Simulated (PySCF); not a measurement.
**Atomic calculation for In²⁺**

System: In²⁺, configuration 1s2 2s2 2p6 3s2 3p6 3d10 4s2 4p6 4d9 5s2, multiplicity 2.
Method: unrestricted HF, x2c-TZVPPall, spin-free X2C-1e, Gaussian nucleus (PySCF).

**Input**
```python
from pyscf import gto, scf, dft, mp, cc
import basis_set_exchange as bse
mol = gto.M(atom="In 0 0 0", charge=2, spin=1, symmetry="D2h",
            basis=gto.basis.parse(bse.get_basis("x2c-TZVPPall", elements=["In"], fmt="nwchem")),
            nucmod="G")
mf = scf.UHF(mol).sfx2c1e()
mf.irrep_nelec = {'Ag': (9, 8), 'B1g': (2, 2), 'B2g': (2, 2), 'B3g': (2, 2), 'B1u': (3, 3), 'B2u': (3, 3), 'B3u': (3, 3)}
mf.kernel()
```

The script is an equivalent of what the driver set up; the driver started from orbitals of its own, so the log can be shorter than this script's would be, and it computed the properties (radii, ⟨L²⟩, response) afterwards. It held the occupations shell by shell, which the script's counts by irreducible representation don't always enforce.

**Log (extracts)**
```
damping factor = 0
level_shift factor = 0
DIIS = <class 'pyscf.scf.diis.CDIIS'>
diis_start_cycle = 1
diis_space = 10
diis_damp = 0
SCF conv_tol = 1e-09
SCF conv_tol_grad = None
number electrons alpha = 24  beta = 23
cycle= 1 E= -5876.87091649184  delta_E= -0.00299  |g|= 0.0145  |ddm|= 0.0584
cycle= 2 E= -5876.87096695992  delta_E= -5.05e-05  |g|= 0.00202  |ddm|= 0.00838
cycle= 3 E= -5876.87096845049  delta_E= -1.49e-06  |g|= 0.000178  |ddm|= 0.00209
cycle= 4 E= -5876.87096847657  delta_E= -2.61e-08  |g|= 5.44e-05  |ddm|= 0.000355
cycle= 5 E= -5876.87096847765  delta_E= -1.08e-09  |g|= 6.77e-06  |ddm|= 6.97e-05
cycle= 6 E= -5876.8709684777  delta_E= -4.91e-11  |g|= 1.04e-06  |ddm|= 1.56e-05
converged SCF energy = -5876.8709684777  <S^2> = 0.75095098  2S+1 = 2.0009508
```

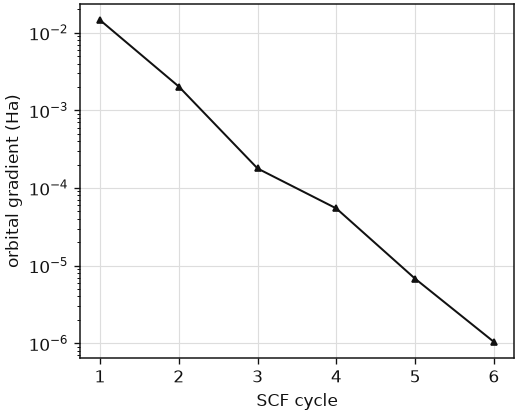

*Convergence: orbital gradient against the SCF cycle.*

The residual falls at every step. It goes from 0.015 to 1.0×10⁻⁶ in 6 steps.

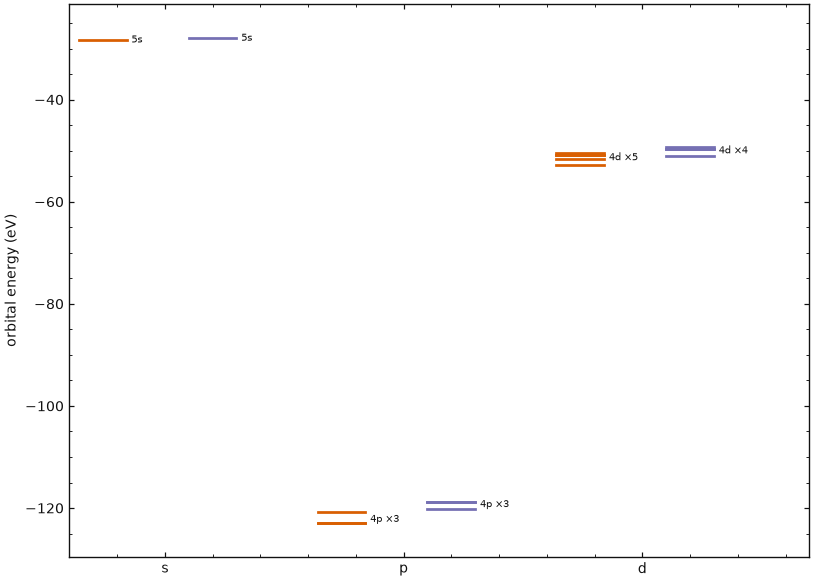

*Orbital energies of the mean field, from the top down to −122.9 eV, by angular momentum, α spin at the left of each column and β at the right; ×n counts the orbitals under one label. Empty levels that the record names by l alone aren't drawn.*

The highest filled orbital is 5s β at −28.0 eV, the lowest empty one d β at −29.5 eV.

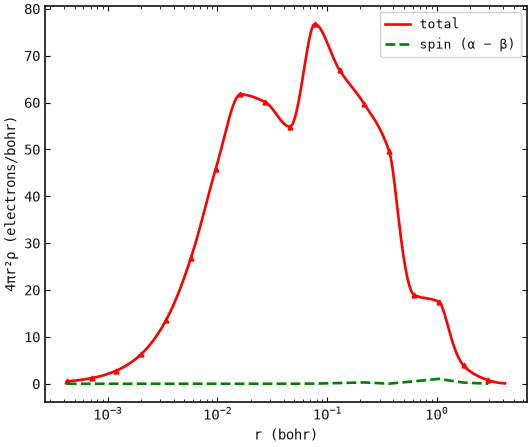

*Spherically averaged radial density 4πr²ρ of the mean field and its spin part; markers are the stored points, which are sparse, and the line is a monotone interpolation between them.*

The largest stored value is 76.7 electrons/bohr at r = 0.077 bohr. Root-mean-square radii of the shells: 3s 0.371, 3p 0.372, 4s 0.901, 4p 0.982, 4d 1.22, 5s 2.49 bohr.

**Summary**

| quantity | value |
| --- | --- |
| outcome | converged |
| total energy | −5876.8710 hartree |
| ⟨S²⟩ | 0.751 |
| ⟨L²⟩ | 6.01 |
| SCF iterations | 6 |
| hardware | 1 CPU thread, shared host |
| CPU time | 8.1 s (integrals apart) |

**Notes**

The driver held the occupations shell by shell, and empty d levels lie below the filled 5s. The script shown fixes the counts by irreducible representation only, so by itself it can fall to another configuration. Radii and densities are those of the two-component orbitals, without the picture-change correction, so the innermost s shells come out slightly too small (about 1 % for 1s near Z = 40, more for heavier atoms). This is not the ground configuration of the species.
